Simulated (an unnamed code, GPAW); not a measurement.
# 1T-MgBr2 under alpha-Ga2Se3 ferroelectric layer, AB in an electric field, part 2 of 3

Aim: the dipole that a field along the normal induces in 1T-MgBr2 under alpha-Ga2Se3 ferroelectric layer, AB.

GPAW 26.7.0 and the unnamed code; unnamed-code plane waves; layer without images along its normal, relaxation of atoms and in-plane cell, with D3(BJ) dispersion (the session's first sound run).

So far. Step 2 (Relaxation): The relaxation lowered the energy of the cell by 0.768 eV.

**3. The slab's potential**

With the geometry fixed, the planar mean of the potential gives the vacuum level on each side.

This step: GPAW, PAW setups; slab in vacuum (GPAW 26.7.0).

The cell differs from the one that the last finished run ended in (c 48.193 → 27.215 Å).

run.py

```python
import json
import numpy as np
from ase import Atoms
from gpaw import GPAW, PW

slab = Atoms(
    ['Br', 'Mg', 'Br', 'Se', 'Ga', 'Se', 'Ga', 'Se'],
    positions=[
        [1.89850, 1.09610, 7.00000],
        [-0.00000, 0.00000, 8.52526],
        [-0.00000, 2.19220, 10.04859],
        [-0.00000, 2.19220, 13.88239],
        [1.89850, 1.09610, 15.03237],
        [1.89850, 1.09610, 17.37422],
        [0.00000, 0.00000, 18.96327],
        [-0.00000, 2.19220, 20.21518]],
    cell=[[3.797, -0.0, -0.0], [-1.8985, 3.2883, -0.0], [-0.0, -0.0, 27.2152]],
    pbc=[True, True, False])

slab.calc = GPAW(mode=PW(400), xc='PBE', kpts={'size': (9, 9, 1), 'gamma': True},
                 occupations={'name': 'fermi-dirac', 'width': 0.05}, nbands='140%',
                 convergence={'density': 1e-05}, maxiter=200,
                 poissonsolver={'dipolelayer': 'xy'},
                 symmetry={'tolerance': 1e-3}, txt='slab.txt')
result = {}
energy = slab.get_potential_energy()
fermi = slab.calc.get_fermi_level()
v = slab.calc.get_electrostatic_potential().mean((0, 1)) - fermi
n = slab.calc.get_pseudo_density().mean((0, 1))
L = slab.cell[2, 2]
z = np.arange(len(v)) * L / len(v)
low, high = slab.positions[:, 2].min(), slab.positions[:, 2].max()
below, above = np.interp([low - 4.8, high + 4.8], z, v)
slopes = [np.interp(x, z, np.gradient(v, z)) for x in (low - 4.8, high + 4.8)]
eps = np.array([[slab.calc.get_eigenvalues(k, s) for k in range(len(slab.calc.get_ibz_k_points()))]
                for s in range(slab.calc.get_number_of_spins())]) - fermi
top, bottom = eps[eps < 0].max(), eps[eps > 0].min()
dipole = slab.get_dipole_moment()[2]
print(f'energy {energy:.4f} eV, Fermi level {fermi:.4f} eV, dipole {dipole:.5f} e A')
print(f'potential 4.8 A off the faces, from the Fermi level: lower {below:.4f} eV, upper {above:.4f} eV')
print(f'slope of the potential there: lower {slopes[0]:.5f}, upper {slopes[1]:.5f} eV/A')
print(f'nearest levels on the mesh: {top:.4f} and {bottom:.4f} eV')
print('magnetic moment', round(slab.get_magnetic_moment(), 3))
result.update(energy=energy, fermi=fermi, dipole=dipole, below=below, above=above, slopes=slopes, edges=[top, bottom],
              z=z.tolist(), v=v.tolist(), n=n.tolist(), positions=slab.positions.tolist(),
              forces=slab.get_forces(apply_constraint=False).tolist(), moments=slab.get_magnetic_moments().tolist())
json.dump(result, open('result.json', 'w'))
```

Launch:

```sh
OMP_NUM_THREADS=1 OPENBLAS_NUM_THREADS=1 python run.py
```

What it wrote:

```text
energy -28.1171 eV, Fermi level 0.7786 eV, dipole -0.08241 e A
potential 4.8 A off the faces, from the Fermi level: lower 4.2758 eV, upper 5.4689 eV
slope of the potential there: lower 0.00000, upper 0.00004 eV/A
nearest levels on the mesh: -0.5826 and 0.4760 eV
magnetic moment 0.0
```

This step gave:

```
dipole along the normal                    : -0.08241 e·Å
levels nearest the Fermi level on the mesh : -0.5826, 0.4760 eV from the Fermi level
upper work function                        : 5.469 eV
lower work function                        : 4.276 eV
upper ionisation energy                    : 6.051 eV
```

The electrostatic potential energy of an electron (without an applied field's), less the Fermi level, planar mean oscillates, so the rows of the table below give means over windows of 2 Å about each position, cut where the curve ends. Its maxima inside the range that stand out by 2 % of the span (Å: eV): 7.9: -3.60, 9.2: -3.61, 11.9: 3.99, 14.6: -8.65, 16.3: 1.86, 18.1: -2.57, 19.5: -6.13. Its minima: 7.0: -13.4, 8.5: -7.31, 10.0: -13.4, 13.9: -16.5, 15.0: -10.2, 17.4: -14.2, 19.0: -9.18, 20.2: -15.0.

Table of electrostatic potential energy of an electron (without an applied field's), less the Fermi level, planar mean by z; means over each step:

```tsv
z (Å)	electrostatic potential energy of an electron (without an applied field's), less the Fermi level, planar mean (eV)
0	4.39
2	4.28
4	4.26
6	-0.567
8	-6.68
10	-6.33
12	3.36
14	-9.34
16	-2.34
18	-7.54
20	-8.12
22	4.76
24	5.47
26	5.46
```

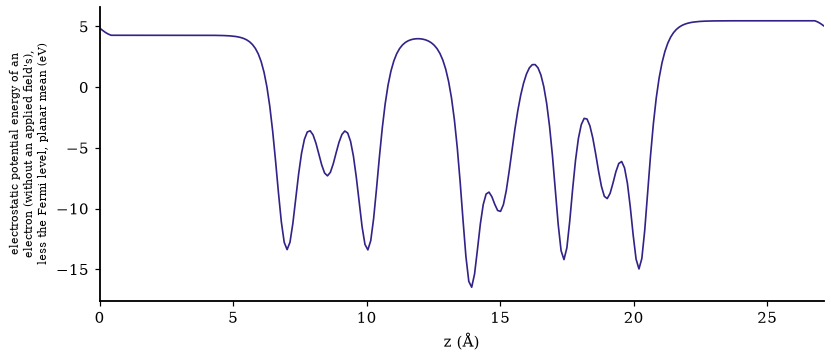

Electrostatic potential energy of an electron (without an applied field's), less the Fermi level, planar mean, plotted against z.

The pseudo valence density, planar mean oscillates, so the rows of the table below give means over windows of 2 Å about each position, cut where the curve ends. Its maxima inside the range that stand out by 2 % of the span (Å: e/Å³): 7.3: 0.356, 8.4: 1.04, 9.7: 0.355, 13.4: 0.289, 14.3: 0.401, 15.6: 0.146, 17.1: 0.291, 17.7: 0.341, 19.7: 0.387, 20.5: 0.290. Its minima: 7.8: 0.256, 9.1: 0.255, 11.9: 0.0127, 13.8: 0.193, 15.1: 0.0502, 16.0: 0.115, 17.3: 0.193, 19.0: 0.0615, 20.3: 0.193.

Pseudo valence density, planar mean against z; means over each step:

```tsv
z (Å)	pseudo valence density, planar mean (e/Å³)
2	1.2e-6
4	7.1e-4
6	0.145
8	0.505
10	0.291
12	0.0461
14	0.263
16	0.149
18	0.227
20	0.262
22	0.0336
24	9.9e-5
```

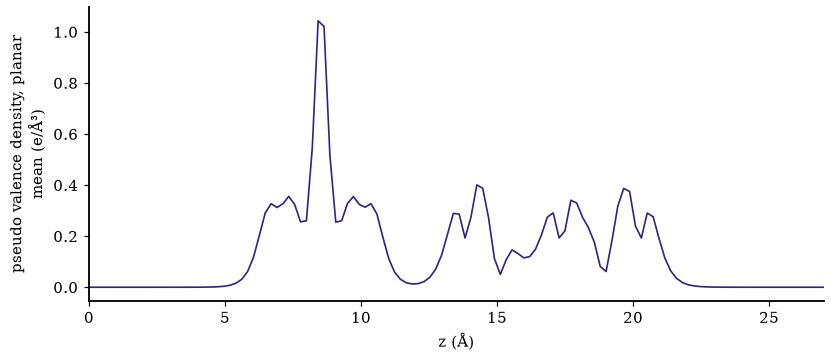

Pseudo valence density, planar mean, plotted against z.

Force by atom:

```tsv
atom	x (eV/Å)	y (eV/Å)	z (eV/Å)	size
Br1	0.000	0.000	-0.074	0.074
Mg2	0.000	0.000	-0.025	0.025
Br3	0.000	0.000	-0.001	0.001
Se4	0.000	0.000	-0.125	0.125
Ga5	0.000	0.000	-0.086	0.086
Se6	0.000	0.000	0.161	0.161
Ga7	0.000	0.000	0.002	0.002
Se8	0.000	0.000	0.149	0.149
```

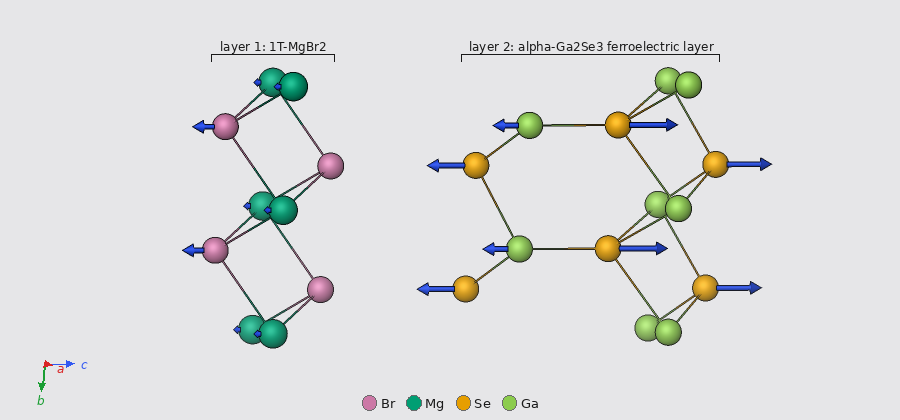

Force as arrows, the longest 0.161 eV/Å. 1×2×1 cells are drawn. Some periodic images of atoms are drawn too.

The layer is gapped, so the Fermi level lies somewhere inside the gap, set by smearing and numerics, and these work functions are no property of the material; the band edges below the vacuum level are. The potential is flat to 3.9e-5 eV/Å where it is read, so the vacuum is wide enough. The geometry is the other program's minimum (found with a dispersion term); here the largest force on a free atom is 0.16 eV/Å.

**4. Field on**

A uniform field along the normal polarises the slab; the atoms stay fixed, so this is the electronic response alone.

run.py: that of step 3 with these lines changed.

```diff
@@ -4,2 +4,3 @@
 from gpaw import GPAW, PW
+from gpaw.external import ConstantElectricField
 
@@ -23,2 +24,3 @@
                  poissonsolver={'dipolelayer': 'xy'},
+                 external=ConstantElectricField(-0.2, [0, 0, 1]),
                  symmetry={'tolerance': 1e-3}, txt='slab.txt')
```

What it wrote:

```text
energy -28.1510 eV, Fermi level 0.5756 eV, dipole -0.25682 e A
potential 4.8 A off the faces, from the Fermi level: lower 3.2582 eV, upper 6.9803 eV
slope of the potential there: lower 0.00001, upper 0.00008 eV/A
nearest levels on the mesh: -0.6052 and 0.5084 eV
magnetic moment 0.0
```

This step gave:

```yaml
dipole_along_the_normal: -0.2568 e·Å
levels_nearest_the_fermi_level_on_the_mesh: -0.6052, 0.5084 eV from the Fermi level
potential_below_the_slab_the_applied_field_s_own_ramp_left_out: 3.258 eV from the Fermi level
potential_above_the_slab_the_applied_field_s_own_ramp_left_out: 6.980 eV from the Fermi level
```

The electrostatic potential energy of an electron (without an applied field's), less the Fermi level, planar mean oscillates, so the rows of the table below give means over windows of 2 Å about each position, cut where the curve ends. Its maxima inside the range that stand out by 2 % of the span (Å: eV): 7.9: -4.26, 9.2: -4.10, 12.0: 3.86, 14.6: -8.42, 16.3: 2.40, 18.1: -1.68, 19.5: -4.98, 25.6: 6.98. Its minima: 7.0: -14.2, 8.5: -7.88, 10.0: -13.7, 13.9: -16.4, 15.0: -9.92, 17.4: -13.5, 19.0: -8.13, 20.2: -13.7.

Table of electrostatic potential energy of an electron (without an applied field's), less the Fermi level, planar mean by z; means over each step:

```tsv
z (Å)	electrostatic potential energy of an electron (without an applied field's), less the Fermi level, planar mean (eV)
0	3.61
2	3.26
4	3.25
6	-1.51
8	-7.34
10	-6.67
12	3.23
14	-9.22
16	-1.86
18	-6.67
20	-6.88
22	6.24
24	6.98
26	6.94
```

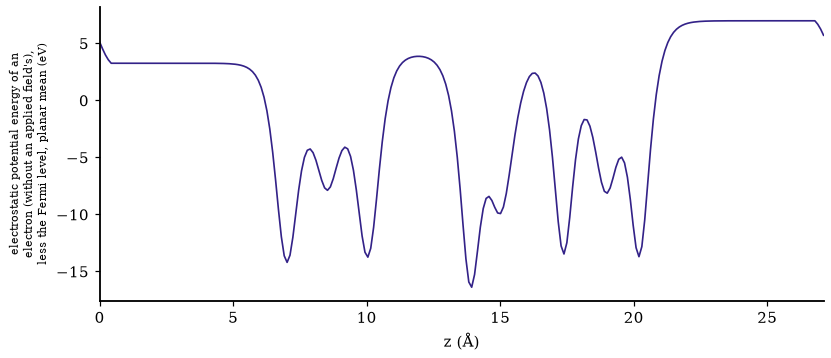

Electrostatic potential energy of an electron (without an applied field's), less the Fermi level, planar mean against z.

Force by atom:

```tsv
atom	x (eV/Å)	y (eV/Å)	z (eV/Å)	size
Br1	0.000	0.000	-0.027	0.027
Mg2	0.000	0.000	-0.120	0.120
Br3	0.000	0.000	0.047	0.047
Se4	0.000	0.000	-0.100	0.100
Ga5	0.000	0.000	-0.140	0.140
Se6	0.000	0.000	0.214	0.214
Ga7	0.000	0.000	-0.048	0.048
Se8	0.000	0.000	0.174	0.174
```

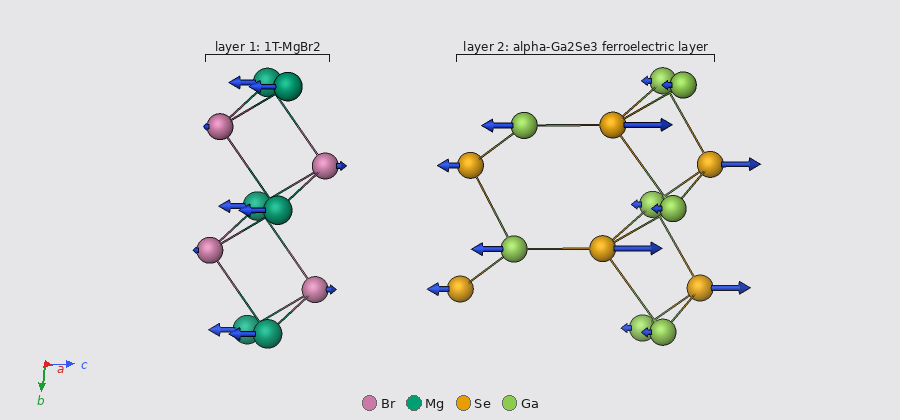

Force as arrows, the longest 0.214 eV/Å. 1×2×1 cells are drawn. Some periodic images of atoms are drawn too.

The dipole is now -0.257 e Å, against -0.082 in the run without a field.

**5. In a field**

run.py: that of step 4 with these lines changed.

```diff
@@ -24,3 +24,3 @@
                  poissonsolver={'dipolelayer': 'xy'},
-                 external=ConstantElectricField(-0.2, [0, 0, 1]),
+                 external=ConstantElectricField(-0.1, [0, 0, 1]),
                  symmetry={'tolerance': 1e-3}, txt='slab.txt')
```

What it wrote:

```text
energy -28.1296 eV, Fermi level 0.6780 eV, dipole -0.16955 e A
potential 4.8 A off the faces, from the Fermi level: lower 3.7659 eV, upper 6.2232 eV
slope of the potential there: lower 0.00002, upper 0.00005 eV/A
nearest levels on the mesh: -0.5946 and 0.4921 eV
magnetic moment 0.0
```

Numbers from this step:

```
dipole along the normal                                         : -0.1696 e·Å
levels nearest the Fermi level on the mesh                      : -0.5946, 0.4921 eV from the Fermi level
potential below the slab, the applied field's own ramp left out : 3.766 eV from the Fermi level
potential above the slab, the applied field's own ramp left out : 6.223 eV from the Fermi level
```

The electrostatic potential energy of an electron (without an applied field's), less the Fermi level, planar mean oscillates, so the rows of the table below give means over windows of 2 Å about each position, cut where the curve ends. Its maxima inside the range that stand out by 2 % of the span (Å: eV): 7.9: -3.93, 9.2: -3.86, 11.9: 3.93, 14.6: -8.53, 16.3: 2.13, 18.1: -2.12, 19.5: -5.55, 25.3: 6.22. Its minima: 7.0: -13.8, 8.5: -7.60, 10.0: -13.6, 13.9: -16.4, 15.0: -10.1, 17.4: -13.8, 19.0: -8.66, 20.2: -14.3.

Electrostatic potential energy of an electron (without an applied field's), less the Fermi level, planar mean against z; means over each step:

```tsv
z (Å)	electrostatic potential energy of an electron (without an applied field's), less the Fermi level, planar mean (eV)
0	4.00
2	3.77
4	3.75
6	-1.04
8	-7.01
10	-6.50
12	3.29
14	-9.28
16	-2.10
18	-7.11
20	-7.50
22	5.50
24	6.22
26	6.20
```

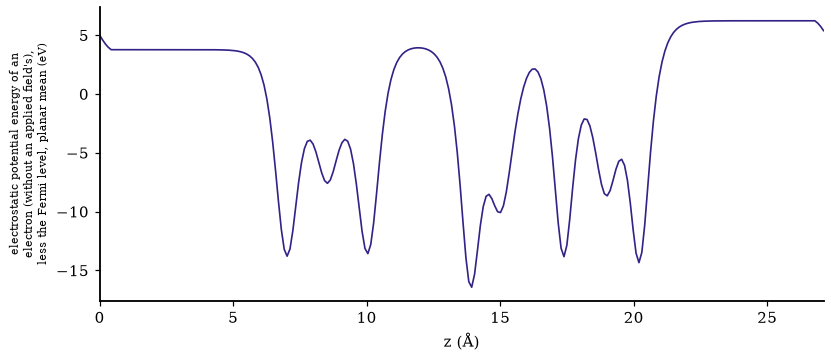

Electrostatic potential energy of an electron (without an applied field's), less the Fermi level, planar mean against z.

Force by atom:

```tsv
atom	x (eV/Å)	y (eV/Å)	z (eV/Å)	size
Br1	0.000	0.000	-0.050	0.050
Mg2	0.000	0.000	-0.072	0.072
Br3	0.000	0.000	0.023	0.023
Se4	0.000	0.000	-0.112	0.112
Ga5	0.000	0.000	-0.113	0.113
Se6	0.000	0.000	0.187	0.187
Ga7	0.000	0.000	-0.023	0.023
Se8	0.000	0.000	0.161	0.161
```

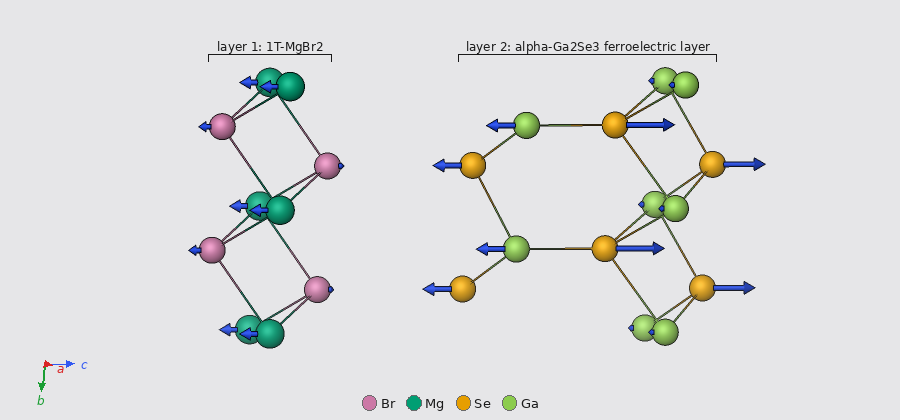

Force as arrows, the longest 0.187 eV/Å. 1×2×1 cells are drawn. Some periodic images of atoms are drawn too.

The dipole is now -0.170 e Å, against -0.082 in the run without a field.

**6. Field on**

run.py: that of step 5 with these lines changed.

```diff
@@ -24,3 +24,3 @@
                  poissonsolver={'dipolelayer': 'xy'},
-                 external=ConstantElectricField(-0.1, [0, 0, 1]),
+                 external=ConstantElectricField(-0.05, [0, 0, 1]),
                  symmetry={'tolerance': 1e-3}, txt='slab.txt')
```

What it wrote:

```text
energy -28.1223 eV, Fermi level 0.7286 eV, dipole -0.12594 e A
potential 4.8 A off the faces, from the Fermi level: lower 4.0206 eV, upper 5.8457 eV
slope of the potential there: lower 0.00001, upper 0.00005 eV/A
nearest levels on the mesh: -0.5888 and 0.4841 eV
magnetic moment 0.0
```

**7. Field on**

run.py: that of step 6 with these lines changed.

```diff
@@ -24,3 +24,3 @@
                  poissonsolver={'dipolelayer': 'xy'},
-                 external=ConstantElectricField(-0.05, [0, 0, 1]),
+                 external=ConstantElectricField(0.05, [0, 0, 1]),
                  symmetry={'tolerance': 1e-3}, txt='slab.txt')
```

What it wrote:

```text
energy -28.1140 eV, Fermi level 0.8281 eV, dipole -0.03867 e A
potential 4.8 A off the faces, from the Fermi level: lower 4.5321 eV, upper 5.0926 eV
slope of the potential there: lower 0.00000, upper 0.00003 eV/A
nearest levels on the mesh: -0.5761 and 0.4679 eV
magnetic moment 0.0
```

The electrostatic potential energy of an electron (without an applied field's), less the Fermi level, planar mean oscillates, so the rows of the table below give means over windows of 2 Å about each position, cut where the curve ends. Its maxima inside the range that stand out by 2 % of the span (Å: eV): 7.9: -3.43, 9.2: -3.49, 11.9: 4.03, 14.6: -8.71, 16.3: 1.73, 18.1: -2.80, 19.5: -6.41. Its minima: 7.0: -13.2, 8.5: -7.16, 10.0: -13.3, 13.9: -16.5, 15.0: -10.3, 17.4: -14.4, 19.0: -9.44, 20.2: -15.3.

The electrostatic potential energy of an electron (without an applied field's), less the Fermi level, planar mean by z; means over each step:

```tsv
z (Å)	electrostatic potential energy of an electron (without an applied field's), less the Fermi level, planar mean (eV)
0	4.58
2	4.53
4	4.52
6	-0.329
8	-6.52
10	-6.24
12	3.39
14	-9.37
16	-2.46
18	-7.75
20	-8.42
22	4.39
24	5.09
26	5.09
```

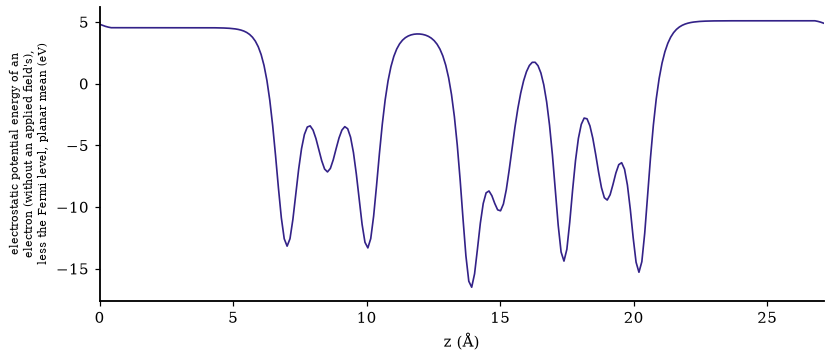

Electrostatic potential energy of an electron (without an applied field's), less the Fermi level, planar mean, plotted against z.

**8. In a field**

run.py: that of step 7 with these lines changed.

```diff
@@ -24,3 +24,3 @@
                  poissonsolver={'dipolelayer': 'xy'},
-                 external=ConstantElectricField(0.05, [0, 0, 1]),
+                 external=ConstantElectricField(0.1, [0, 0, 1]),
                  symmetry={'tolerance': 1e-3}, txt='slab.txt')
```

What it wrote:

```text
energy -28.1132 eV, Fermi level 0.8772 eV, dipole 0.00495 e A
potential 4.8 A off the faces, from the Fermi level: lower 4.7888 eV, upper 4.7170 eV
slope of the potential there: lower -0.00000, upper 0.00002 eV/A
nearest levels on the mesh: -0.5692 and 0.4597 eV
magnetic moment 0.0
```

The electrostatic potential energy of an electron (without an applied field's), less the Fermi level, planar mean oscillates, so the rows of the table below give means over windows of 2 Å about each position, cut where the curve ends. Its maxima inside the range that stand out by 2 % of the span (Å: eV): 7.9: -3.26, 9.2: -3.37, 11.9: 4.06, 14.6: -8.76, 16.2: 1.60, 18.1: -3.02, 19.5: -6.70. Its minima: 7.0: -13.0, 8.5: -7.02, 10.0: -13.2, 13.9: -16.5, 15.0: -10.4, 17.4: -14.6, 19.0: -9.70, 20.2: -15.6.

The electrostatic potential energy of an electron (without an applied field's), less the Fermi level, planar mean by z; means over each step:

```tsv
z (Å)	electrostatic potential energy of an electron (without an applied field's), less the Fermi level, planar mean (eV)
0	4.78
2	4.79
4	4.78
6	-0.0902
8	-6.35
10	-6.15
12	3.42
14	-9.40
16	-2.58
18	-7.97
20	-8.73
22	4.02
24	4.72
26	4.72
```

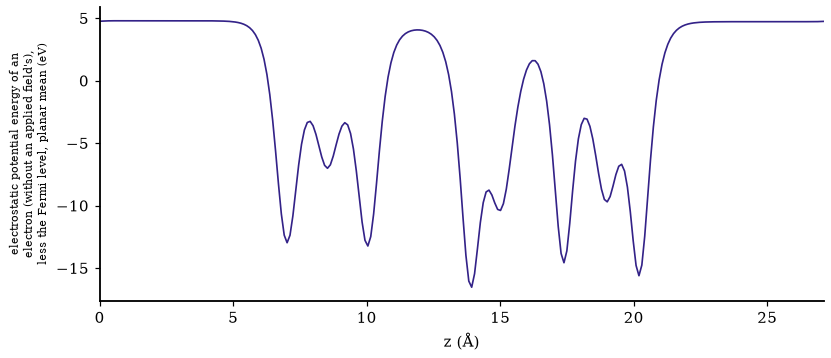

Electrostatic potential energy of an electron (without an applied field's), less the Fermi level, planar mean against z.

The dipole is now 0.00495 e Å, against -0.082 in the run without a field.

(Part 2 of 3 ends here.)

[Logs are printed without paths, hosts, clocks, repeated set-up lines and the standing remarks that a program may print on its own settings, such as how far it seeks lower states.]

[Hosts, paths, dates, database ids (printed as entryN), source tags and the programs' standing remarks are cut or masked in the printed files.]
